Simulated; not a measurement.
# C3H10BNO: molecular dynamics

Purpose: to follow the molecule's vibrations and see whether its bonds hold. The start is relaxed first. Runs: 150 steps of 0.25 fs under a Langevin thermostat at 300 K; 150 steps of 0.5 fs at constant energy (fourth-order Milne integrator), with velocities drawn for 400 K. SMILES of the start: BNC(C)(C)O.

Program: an electronic-structure code. Level of theory: RKS B3LYP/6-31G. These are calculated values, not measurements.

## 1. The starting structure

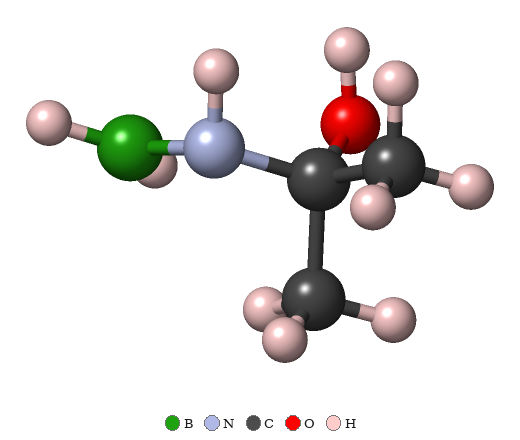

Start, viewed from a chosen angle; boron green, nitrogen light blue, carbon dark grey, oxygen red, hydrogen pink.

Structure file:

```xyz
16

B     0.4045   -1.4052    1.7572
N     0.3501    0.0512    1.1442
C    -0.2201    0.1295   -0.2463
C     0.8542   -0.5361   -1.2266
C    -0.3339    1.6004   -0.6548
O    -1.4449   -0.4889   -0.3242
H    -0.0569   -2.2818    1.1565
H     0.8208   -1.5146    2.8269
H    -0.2382    0.6513    1.8221
H     1.7979   -0.1027   -1.1125
H     0.4114   -0.4159   -2.2457
H     0.8720   -1.6292   -1.0119
H     0.5986    2.1502   -0.6090
H    -0.7654    1.7026   -1.6518
H    -1.0367    2.1157    0.0531
H    -2.0363   -0.0489    0.3669
```

## 2. Relaxing the start

Input file input.yaml:

```yaml
crystal:
  periodic: [false, false, false]
  atoms:
    - { symbol: B, position_ang: [0.4045, -1.4052, 1.7572] }
    - { symbol: "N", position_ang: [0.3501, 0.0512, 1.1442] }
    - { symbol: C, position_ang: [-0.2201, 0.1295, -0.2463] }
    - { symbol: C, position_ang: [0.8542, -0.5361, -1.2266] }
    - { symbol: C, position_ang: [-0.3339, 1.6004, -0.6548] }
    - { symbol: O, position_ang: [-1.4449, -0.4889, -0.3242] }
    - { symbol: H, position_ang: [-0.0569, -2.2818, 1.1565] }
    - { symbol: H, position_ang: [0.8208, -1.5146, 2.8269] }
    - { symbol: H, position_ang: [-0.2382, 0.6513, 1.8221] }
    - { symbol: H, position_ang: [1.7979, -0.1027, -1.1125] }
    - { symbol: H, position_ang: [0.4114, -0.4159, -2.2457] }
    - { symbol: H, position_ang: [0.872, -1.6292, -1.0119] }
    - { symbol: H, position_ang: [0.5986, 2.1502, -0.609] }
    - { symbol: H, position_ang: [-0.7654, 1.7026, -1.6518] }
    - { symbol: H, position_ang: [-1.0367, 2.1157, 0.0531] }
    - { symbol: H, position_ang: [-2.0363, -0.0489, 0.3669] }
basis:
  gaussian: { orbitals: "6-31G" }
hamiltonian:
  xc: b3lyp
relax:
  f_tol: 0.02
  max_steps: 40
output:
  orbitals: {}
```

Started as:

```sh
dft run input.yaml --threads 1 --pin off --max-ram 2048MiB --backend cpu --events-out ev --progress --plain --runs-dir out
```

Output (excerpt; [...] marks lines left out):

```text
Warning: RAYON_NUM_THREADS=1 ignored (pool sized by the plan → 1); use --threads N
[...]
Functional definition: B3LYP
[...]
1129 factors; integrals over basis functions are off by at most 2.0e-4 eV
[...]
mean field -7484.90755071 eV, -275.0652790359 hartree, gradient 4.1e-5 eV, S^2 0.000000; 0 other end points of the search recorded, 0 dependent functions left out
[...]
reference -7484.90778023 eV, -275.0652874708 hartree; 24, 24 occupied and 50, 50 virtual orbitals, 1129 factors
relax step   1: F+E_penalty+E_count = -7484.90755071 eV  Δ(F+E_penalty+E_count) = +0.000e0 eV  max|allowed force component| = 4.176e0 eV/Å  Δτ_max = 0.0000 Å  (26 SCF iters, accepted)
[...]
relax step   3: F+E_penalty+E_count = -7486.16082592 eV  Δ(F+E_penalty+E_count) = -3.697e-1 eV  max|allowed force component| = 3.081e0 eV/Å  Δτ_max = 0.1950 Å  (29 SCF iters, accepted)
[...]
relax step   5: F+E_penalty+E_count = -7486.42312246 eV  Δ(F+E_penalty+E_count) = -1.594e-2 eV  max|allowed force component| = 2.422e-1 eV/Å  Δτ_max = 0.1301 Å  (27 SCF iters, accepted)
[...]
relax step   7: F+E_penalty+E_count = -7486.43292095 eV  Δ(F+E_penalty+E_count) = -1.265e-3 eV  max|allowed force component| = 2.823e-2 eV/Å  Δτ_max = 0.0162 Å  (25 SCF iters, accepted)
[...]
relax step   8: F+E_penalty+E_count = -7486.43386228 eV  Δ(F+E_penalty+E_count) = -9.413e-4 eV  max|allowed force component| = 4.699e-2 eV/Å  Δτ_max = 0.0473 Å  (25 SCF iters, accepted)
[...]
relax step   9: F+E_penalty+E_count = -7486.43441755 eV  Δ(F+E_penalty+E_count) = -5.553e-4 eV  max|allowed force component| = 4.093e-2 eV/Å  Δτ_max = 0.0280 Å  (24 SCF iters, accepted)
[...]
1129 factors; integrals over basis functions are off by at most 2.3e-4 eV
mean field -7486.43498792 eV, -275.1214113181 hartree, gradient 8.8e-5 eV, S^2 0.000000; 0 other end points of the search recorded, 0 dependent functions left out
[...]
```

## 3. The output, continued: start relaxed

Output, continued (excerpt; [...] marks lines left out):

```text
reference -7486.43521644 eV, -275.1214197163 hartree; 24, 24 occupied and 50, 50 virtual orbitals, 1129 factors
relax step  10: F+E_penalty+E_count = -7486.43498792 eV  Δ(F+E_penalty+E_count) = -5.704e-4 eV  max|allowed force component| = 6.076e-2 eV/Å  Δτ_max = 0.0488 Å  (24 SCF iters, accepted)
[...]
relax step  15: F+E_penalty+E_count = -7486.43613432 eV  Δ(F+E_penalty+E_count) = -1.610e-4 eV  max|allowed force component| = 2.821e-2 eV/Å  Δτ_max = 0.0067 Å  (21 SCF iters, accepted)
[...]
relax step  16: F+E_penalty+E_count = -7486.43619388 eV  Δ(F+E_penalty+E_count) = -5.956e-5 eV  max|allowed force component| = 1.413e-2 eV/Å  Δτ_max = 0.0067 Å  (21 SCF iters, accepted)
1129 factors; integrals over basis functions are off by at most 2.3e-4 eV
[...]
Atom 6 at     0.167962    -2.343304     1.223016 Å, force     0.000094     0.009795     0.005813 eV/Å
Atom 7 at     0.659136    -1.293610     2.951861 Å, force    -0.002736     0.000643    -0.002656 eV/Å
Atom 8 at     0.338280     0.772954     1.643071 Å, force     0.000580    -0.014133    -0.005073 eV/Å
Atom 9 at     1.743734    -0.123025    -1.152269 Å, force    -0.001983    -0.000511    -0.000586 eV/Å
Atom 10 at     0.390799    -0.421447    -2.276384 Å, force    -0.000338     0.000106    -0.001677 eV/Å
Atom 11 at     0.794462    -1.625615    -1.036997 Å, force    -0.001132    -0.000117    -0.000072 eV/Å
Atom 12 at     0.615553     2.132898    -0.415973 Å, force    -0.000919    -0.000378     0.000498 eV/Å
Atom 13 at    -0.706722     1.794947    -1.554343 Å, force     0.001916     0.000125     0.002738 eV/Å
Atom 14 at    -1.067880     2.079384     0.159774 Å, force     0.000690    -0.000962    -0.001288 eV/Å
Atom 15 at    -2.146790    -0.249557     0.159672 Å, force     0.000944    -0.004843    -0.005074 eV/Å
Dipole moment:     0.037216     0.593625     0.067942 e Å
```

Wall time 94 s (1 thread of Arm Neoverse V1, shared host); peak memory 0.18 GiB.

The steps of the relaxation:

| step | energy from step 1 (eV) | largest force component (eV/Å) |
| --- | --- | --- |
| 1 | 0.0000 | 4.1760 |
| 2 | -0.8836 | 2.0794 |
| 3 | -1.2533 | 3.0810 |
| 4 | -1.4996 | 0.3093 |
| 5 | -1.5156 | 0.2422 |
| 6 | -1.5241 | 0.1291 |
| 7 | -1.5254 | 0.0282 |
| 8 | -1.5263 | 0.0470 |
| 9 | -1.5269 | 0.0409 |
| 10 | -1.5274 | 0.0608 |
| 11 | -1.5279 | 0.0628 |
| 12x | -1.5275 | 0.1145 |
| 13 | -1.5283 | 0.0534 |
| 14 | -1.5284 | 0.0442 |
| 15 | -1.5286 | 0.0282 |
| 16 | -1.5286 | 0.0141 |

Step 1 is the start. 1 step was tried and not accepted (12; marked x where the table lists them).

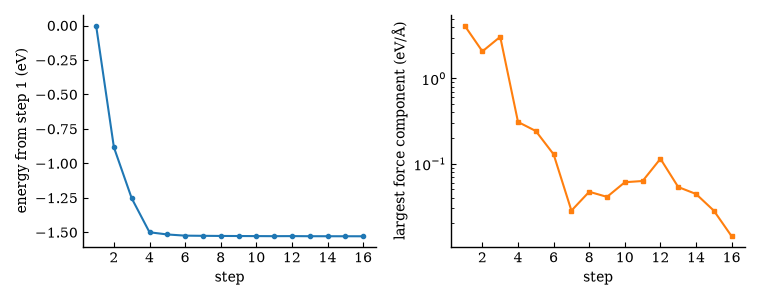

Energy and largest force along the relaxation.

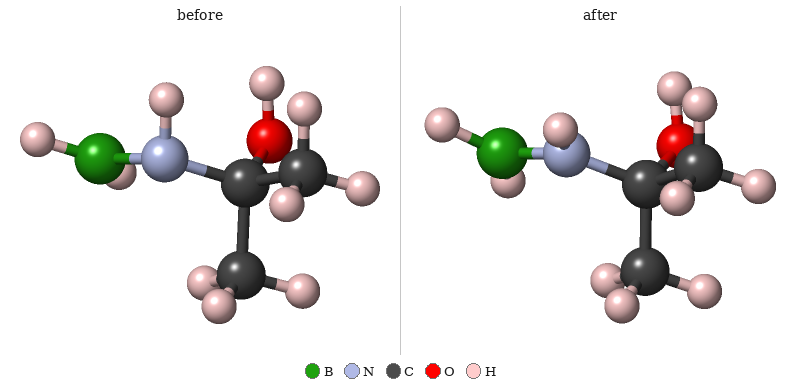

Before and after, at one scale.

After: Bond lengths (14 of 15 bonds, heavy atoms first): B1–N2 1.402 Å, N2–C3 1.482 Å, C3–C4 1.528 Å, C3–C5 1.536 Å, C3–O6 1.461 Å, B1–H7 1.192 Å, B1–H8 1.196 Å, N2–H9 1.015 Å, C4–H10 1.094 Å, C4–H11 1.093 Å, C4–H12 1.092 Å, C5–H13 1.096 Å, C5–H14 1.092 Å, C5–H15 1.098 Å. Angles (14 of 25 angles, heavy atoms first): B1–N2–C3 127.3°, N2–C3–C4 111.8°, N2–C3–C5 108.8°, N2–C3–O6 110.0°, C4–C3–C5 112.2°, C4–C3–O6 104.5°, C5–C3–O6 109.5°, B1–N2–H9 119.2°, C3–N2–H9 113.5°, N2–B1–H7 120.5°, N2–B1–H8 118.2°, C3–C4–H10 110.3°, C3–C4–H11 109.9°, C3–C4–H12 109.7°.

## 4. Run 1

150 steps of 0.25 fs under a Langevin thermostat at 300 K, from the relaxed start.

Input file input.yaml:

```yaml
crystal:
  periodic: [false, false, false]
  atoms:
    - { symbol: B, position_ang: [0.342734, -1.314662, 1.798887] }
    - { symbol: "N", position_ang: [0.182114, -0.090905, 1.134041] }
    - { symbol: C, position_ang: [-0.222928, 0.118329, -0.276377] }
    - { symbol: C, position_ang: [0.743322, -0.555543, -1.250018] }
    - { symbol: C, position_ang: [-0.349326, 1.626631, -0.535807] }
    - { symbol: O, position_ang: [-1.507349, -0.529875, -0.528053] }
    - { symbol: H, position_ang: [0.167962, -2.343304, 1.223016] }
    - { symbol: H, position_ang: [0.659136, -1.29361, 2.951861] }
    - { symbol: H, position_ang: [0.33828, 0.772954, 1.643071] }
    - { symbol: H, position_ang: [1.743734, -0.123025, -1.152269] }
    - { symbol: H, position_ang: [0.390799, -0.421447, -2.276384] }
    - { symbol: H, position_ang: [0.794462, -1.625615, -1.036997] }
    - { symbol: H, position_ang: [0.615553, 2.132898, -0.415973] }
    - { symbol: H, position_ang: [-0.706722, 1.794947, -1.554343] }
    - { symbol: H, position_ang: [-1.06788, 2.079384, 0.159774] }
    - { symbol: H, position_ang: [-2.14679, -0.249557, 0.159672] }
basis:
  gaussian: { orbitals: "6-31G" }
hamiltonian:
  xc: b3lyp
md:
  timestep: 0.25
  n_steps: 150
  ensemble: nvt_langevin
  temperature: 300.0
  initial_velocities: maxwell_boltzmann
  seed: 324072
  friction: 0.01
```

Started as:

```sh
dft run input.yaml --threads 1 --pin off --max-ram 2048MiB --backend cpu --events-out ev --progress --plain --runs-dir out
```

Output (excerpt; [...] marks lines left out):

```text
Warning: RAYON_NUM_THREADS=1 ignored (pool sized by the plan → 1); use --threads N
[...]
[... 1 set-up line as earlier in the session ...]
[...]
1126 factors; integrals over basis functions are off by at most 2.3e-4 eV
[...]
mean field -7486.43617656 eV, -275.1214549999 hartree, gradient 1.9e-5 eV, S^2 0.000000; 0 other end points of the search recorded, 0 dependent functions left out
[...]
reference -7486.43640905 eV, -275.1214635439 hartree; 24, 24 occupied and 50, 50 virtual orbitals, 1126 factors
md step     0: t =     0.00 fs  T =   281.2 K  F+E_penalty+E_count = -7486.43617656 eV  E_kin = 0.581670 eV  (24 SCF iters)
[...]
md step    18: t =     4.50 fs  T =   128.7 K  F+E_penalty+E_count = -7486.17605761 eV  E_kin = 0.266175 eV  (23 SCF iters)
[...]
md step    36: t =     9.00 fs  T =   134.9 K  F+E_penalty+E_count = -7486.17314357 eV  E_kin = 0.278932 eV  (22 SCF iters)
[...]
md step    54: t =    13.50 fs  T =   185.7 K  F+E_penalty+E_count = -7486.22656799 eV  E_kin = 0.384048 eV  (22 SCF iters)
[...]
md step    72: t =    18.00 fs  T =   139.7 K  F+E_penalty+E_count = -7486.07623013 eV  E_kin = 0.288831 eV  (23 SCF iters)
md step    73: t =    18.25 fs  T =   136.9 K  F+E_penalty+E_count = -7486.06762399 eV  E_kin = 0.283072 eV  (23 SCF iters)
```

## 5. The log goes on: dynamics from the start

The log, continued (excerpt; [...] marks lines left out):

```text
md step    74: t =    18.50 fs  T =   143.9 K  F+E_penalty+E_count = -7486.06064686 eV  E_kin = 0.297621 eV  (22 SCF iters)
[...]
md step    93: t =    23.25 fs  T =   178.9 K  F+E_penalty+E_count = -7486.08630130 eV  E_kin = 0.370083 eV  (23 SCF iters)
[...]
md step   112: t =    28.00 fs  T =   193.9 K  F+E_penalty+E_count = -7486.08473162 eV  E_kin = 0.401115 eV  (28 SCF iters)
[...]
md step   131: t =    32.75 fs  T =   218.0 K  F+E_penalty+E_count = -7486.14551207 eV  E_kin = 0.450817 eV  (22 SCF iters)
[...]
md step   149: t =    37.25 fs  T =   195.3 K  F+E_penalty+E_count = -7486.10594426 eV  E_kin = 0.403987 eV  (22 SCF iters)
[...]
md step   150: t =    37.50 fs  T =   191.0 K  F+E_penalty+E_count = -7486.09894505 eV  E_kin = 0.395084 eV  (26 SCF iters)
Total energy: -7486.09917493 eV, -275.1090704183 hartree
[...]
Atom 6 at    -0.189687    -2.300654     1.146566 Å, force     0.140348    -0.160580    -0.201832 eV/Å
Atom 7 at     0.563114    -1.631608     2.894156 Å, force     0.211912     0.553309    -0.049513 eV/Å
Atom 8 at     0.555531     0.672190     1.692189 Å, force    -0.110601     0.277040    -0.310444 eV/Å
Atom 9 at     1.459657     0.067877    -1.659540 Å, force     0.179837     0.234213    -0.107733 eV/Å
Atom 10 at    -0.009688    -0.903517    -2.053698 Å, force     0.856111    -0.099724     0.278571 eV/Å
Atom 11 at     1.206816    -1.442528    -0.771504 Å, force    -0.297657    -0.006634    -0.505173 eV/Å
Atom 12 at     0.717002     2.083370    -0.364462 Å, force    -0.161356    -0.160371    -0.606817 eV/Å
Atom 13 at    -0.746238     1.740806    -1.442827 Å, force     0.295085     0.358072    -0.530431 eV/Å
Atom 14 at    -0.889443     2.087077     0.252079 Å, force    -0.536043     0.078848     0.435934 eV/Å
Atom 15 at    -2.101187    -0.109540     0.238266 Å, force    -0.478710     0.035774     0.339325 eV/Å
Dipole moment:     0.150997     0.623870     0.084421 e Å
```

Run time: 13 min. Hardware: 1 thread of Arm Neoverse V1, shared host; peak memory 0.17 GiB.

## 6. The trajectory

The trajectory, every 6 steps (energies from step 0):

| time (fs) | T (K) | potential energy change (meV/atom) |
| --- | --- | --- |
| 0.0 | 281 | 0.0 |
| 1.5 | 209 | 6.7 |
| 3.0 | 160 | 14.6 |
| 4.5 | 129 | 16.3 |
| 6.0 | 121 | 17.4 |
| 7.5 | 99 | 20.1 |
| 9.0 | 135 | 16.4 |
| 10.5 | 191 | 10.2 |
| 12.0 | 180 | 10.4 |
| 13.5 | 186 | 13.1 |
| 15.0 | 173 | 16.2 |
| 16.5 | 166 | 19.2 |
| 18.0 | 140 | 22.5 |
| 19.5 | 141 | 24.1 |
| 21.0 | 151 | 22.9 |
| 22.5 | 177 | 21.9 |
| 24.0 | 169 | 22.8 |
| 25.5 | 154 | 24.7 |
| 27.0 | 190 | 22.6 |
| 28.5 | 183 | 22.2 |
| 30.0 | 190 | 21.7 |
| 31.5 | 212 | 19.3 |
| 33.0 | 216 | 18.2 |
| 34.5 | 203 | 19.5 |
| 36.0 | 186 | 20.2 |
| 37.5 | 191 | 21.1 |

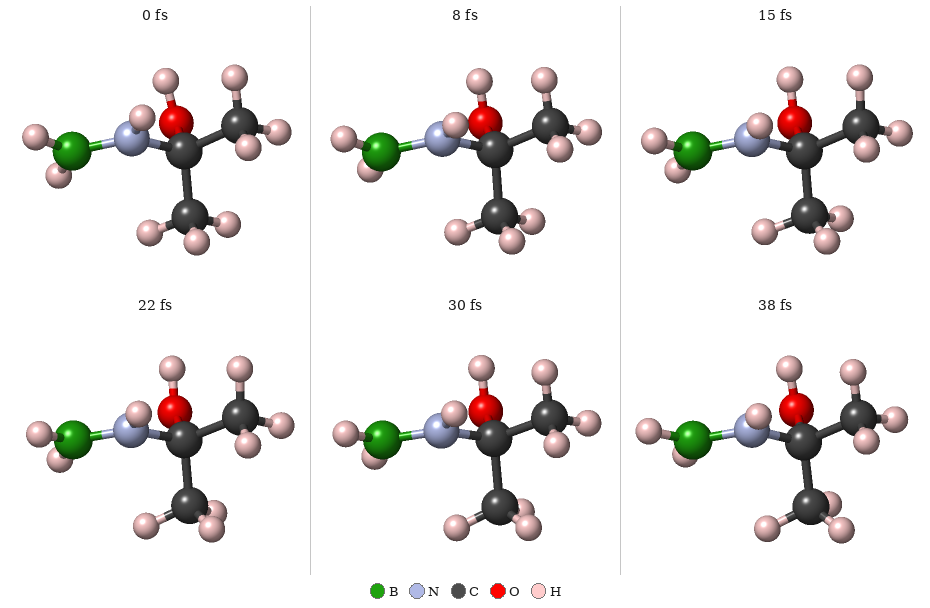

Six frames of the run, seen from a chosen angle. Sticks join atoms within a bonding distance in each frame.

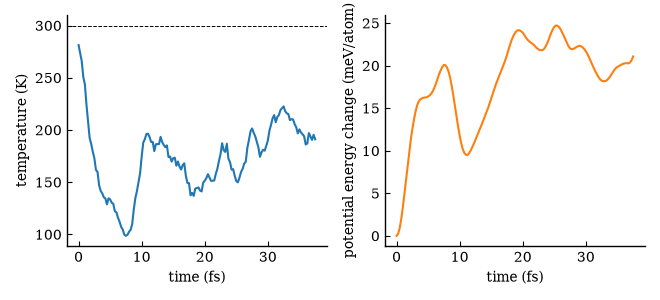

Time series of the run, each on its own scale. The dashed line is the set temperature.

## 7. Positions and forces

Extended XYZ, with forces in eV/Å:

```xyz
16
time_fs=6.2 T=116 dE=0.2867
B     0.358   -1.336    1.800   -0.816    0.953   -0.531
N     0.180   -0.093    1.113    0.448   -0.530    0.672
C    -0.225    0.163   -0.259    0.600   -2.742   -1.798
C     0.718   -0.569   -1.246   -0.368    0.281   -0.245
C    -0.336    1.638   -0.546    0.046    0.169   -0.082
O    -1.504   -0.549   -0.518   -0.094    1.384    0.918
H     0.024   -2.315    1.218    0.193   -0.208    0.065
H     0.683   -1.341    2.955    0.156    0.083   -0.227
H     0.450    0.772    1.527    0.278    0.544    0.958
H     1.689   -0.078   -1.239    0.264   -0.053   -0.170
H     0.273   -0.565   -2.251    0.195    0.301    0.094
H     0.820   -1.621   -0.983    0.063   -0.011    0.308
H     0.636    2.151   -0.473   -0.254   -0.046    0.368
H    -0.690    1.825   -1.554   -0.173   -0.191   -0.257
H    -1.079    2.026    0.142   -0.060    0.711    0.310
H    -2.076   -0.123    0.172   -0.477   -0.646   -0.385
16
time_fs=12.5 T=186 dE=0.1805
B     0.337   -1.330    1.781   -0.502    0.164   -0.060
N     0.193   -0.089    1.117    0.978    0.650    1.135
C    -0.220    0.135   -0.276   -0.483    0.121    0.300
C     0.697   -0.570   -1.244    0.512    0.198   -0.263
C    -0.312    1.656   -0.551   -1.136    0.314    0.828
O    -1.492   -0.553   -0.503   -0.533    0.604    0.267
H     0.017   -2.349    1.244    0.086    0.116   -0.079
H     0.694   -1.374    2.924    0.127    0.217   -0.112
H     0.534    0.775    1.588   -0.498   -0.910   -0.370
H     1.659   -0.040   -1.346   -0.193   -0.151    0.043
H     0.185   -0.589   -2.206    0.215   -0.257   -0.181
H     0.880   -1.575   -0.857   -0.018   -0.082   -0.354
H     0.660    2.134   -0.376    0.036   -0.046   -0.411
H    -0.691    1.810   -1.575    0.364    0.120    0.312
H    -1.026    2.191    0.166    0.624   -0.848   -0.795
H    -2.183   -0.189    0.109    0.419   -0.210   -0.261
16
time_fs=18.8 T=144 dE=0.3810
B     0.290   -1.324    1.754    0.548   -1.278    1.088
N     0.224   -0.098    1.143   -0.181    0.477   -0.776
C    -0.231    0.109   -0.282   -0.625    2.072    1.656
C     0.694   -0.568   -1.241    0.467   -0.466   -0.522
C    -0.297    1.667   -0.537    1.470   -1.629   -0.884
O    -1.489   -0.541   -0.483    0.061   -0.856   -1.082
H     0.018   -2.374    1.251   -0.128    0.253   -0.148
H     0.751   -1.334    2.867   -0.188   -0.045   -0.006
H     0.540    0.692    1.700   -0.208    0.245   -0.584
H     1.608   -0.002   -1.381    0.246    0.299   -0.078
H     0.193   -0.710   -2.203    0.086    0.014    0.007
H     0.989   -1.531   -0.835   -0.126   -0.329   -0.107
H     0.706    2.087   -0.423    0.221   -0.043   -0.122
H    -0.618    1.838   -1.551   -0.145    0.069   -0.614
H    -0.907    2.235    0.092   -1.465    0.538    1.442
H    -2.270   -0.265    0.006   -0.032    0.681    0.729
16
time_fs=25.0 T=151 dE=0.3929
B     0.254   -1.359    1.757    0.976    0.406    0.356
N     0.241   -0.107    1.148   -1.237   -0.955   -1.513
C    -0.249    0.131   -0.242    0.899   -0.173   -0.443
C     0.701   -0.584   -1.244    0.197   -0.276   -0.709
C    -0.277    1.651   -0.519   -0.096    0.452   -0.342
O    -1.492   -0.527   -0.471   -0.895   -0.299   -0.267
H    -0.046   -2.340    1.171   -0.195   -0.159    0.066
H     0.788   -1.311    2.823   -0.284   -0.489    0.364
H     0.501    0.706    1.633    0.518    1.234    0.782
H     1.545    0.083   -1.478    0.035   -0.306    0.130
H     0.216   -0.862   -2.208   -0.099    0.586    0.612
H     1.077   -1.549   -0.860   -0.094    0.502    0.210
H     0.768    2.032   -0.510   -0.516    0.033    0.627
H    -0.573    1.865   -1.570   -0.352   -0.316    0.604
H    -0.957    2.209    0.195    0.824   -0.479   -0.711
H    -2.261   -0.191    0.035    0.320    0.239    0.233
16
time_fs=31.2 T=207 dE=0.3155
B     0.247   -1.386    1.759    0.368    0.478    0.180
N     0.237   -0.118    1.146   -0.112    1.318    0.833
C    -0.233    0.139   -0.207    1.196   -1.776   -2.072
C     0.713   -0.599   -1.252   -0.395    1.308    0.951
C    -0.262    1.623   -0.504   -0.439    0.041    0.421
O    -1.513   -0.516   -0.463   -0.468    0.835    0.739
H    -0.162   -2.319    1.125    0.159    0.089    0.305
H     0.723   -1.437    2.864   -0.265   -0.210   -0.140
H     0.499    0.785    1.612   -0.101   -1.521   -0.138
H     1.475    0.111   -1.564    0.483   -0.095    0.019
H     0.144   -0.860   -2.116   -0.578   -0.295   -0.704
H     1.147   -1.478   -0.806    0.203   -0.349    0.106
H     0.741    2.037   -0.423    0.224    0.169   -0.129
H    -0.668    1.795   -1.498    0.024    0.111   -0.105
H    -0.886    2.125    0.239   -0.237    0.281    0.012
H    -2.153   -0.110    0.177   -0.061   -0.383   -0.277
16
time_fs=37.5 T=191 dE=0.3372
B     0.248   -1.386    1.764   -0.637   -0.399    0.060
N     0.215   -0.118    1.157    0.691   -0.893    1.071
C    -0.181    0.097   -0.229   -0.712    0.579    0.009
C     0.700   -0.591   -1.253   -0.462   -0.786   -0.214
C    -0.267    1.597   -0.485    0.199    0.150    0.463
O    -1.531   -0.499   -0.443    0.823    0.239   -0.132
H    -0.190   -2.301    1.147    0.140   -0.161   -0.202
H     0.563   -1.632    2.894    0.212    0.553   -0.050
H     0.555    0.672    1.692   -0.111    0.277   -0.310
H     1.460    0.068   -1.659    0.180    0.234   -0.108
H    -0.010   -0.903   -2.054    0.856   -0.100    0.279
H     1.207   -1.442   -0.771   -0.298   -0.007   -0.505
H     0.717    2.083   -0.364   -0.161   -0.160   -0.607
H    -0.746    1.741   -1.443    0.295    0.358   -0.530
H    -0.889    2.087    0.252   -0.536    0.079    0.436
H    -2.101   -0.110    0.238   -0.479    0.036    0.339
```

Reading of run 1. Against a set 300 K the second half averages 183 K, going from 144 to 191 K over that half; 22 meV/atom has gone into potential energy, and a thermostat that acts over some 100 fs has not made it up in 38 fs. The bonding pattern survives the run.

(Part 1 of 2 ends here.)
